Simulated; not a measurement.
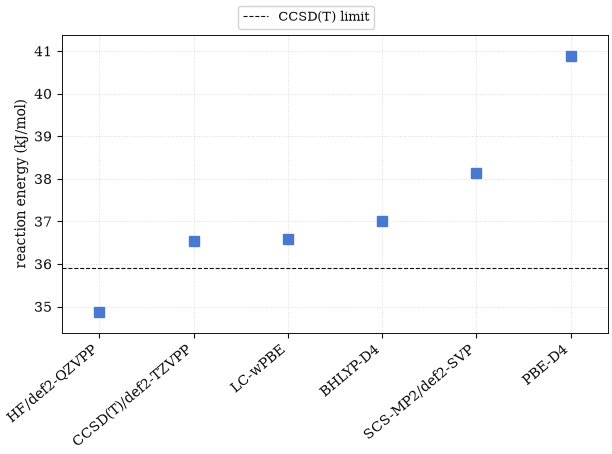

Electronic reaction energy of CH₆BP (CBP) + AlSiH₄F (F[SiH2][AlH2]) → CH₆AlB (C[BH][AlH2]) + SiPH₄F (F[SiH2]P) (SMILES in brackets) at several levels (functionals in def2-TZVPP unless a basis is named), isolated molecules at PBE0-D4 triple-zeta geometries, minima by their frequencies, no zero-point or thermal terms. The line is frozen-core CCSD(T) at the basis limit (MP2 extrapolated from triple and quadruple zeta, plus CCSD(T) less MP2 in a smaller set). No dispersion term is added to LC-wPBE. The distance of CCSD(T)/def2-TZVPP and SCS-MP2/def2-SVP to the limit includes basis error.

Question: Which level comes closest to the line (CCSD(T) limit), and which misses most?

Answer: Closest CCSD(T)/def2-TZVPP (36.5 kJ/mol) and LC-wPBE (36.6 kJ/mol), against 35.9 kJ/mol; farthest PBE-D4 (40.9 kJ/mol).

Question: Give the values.

Answer:
| level | kJ/mol | less CCSD(T) limit |
| --- | --- | --- |
| HF/def2-QZVPP | 34.9 | −1.1 |
| CCSD(T)/def2-TZVPP | 36.5 | 0.6 |
| LC-wPBE | 36.6 | 0.7 |
| BHLYP-D4 | 37.0 | 1.1 |
| SCS-MP2/def2-SVP | 38.1 | 2.2 |
| PBE-D4 | 40.9 | 5.0 |
| CCSD(T) limit | 35.9 | 0.0 |
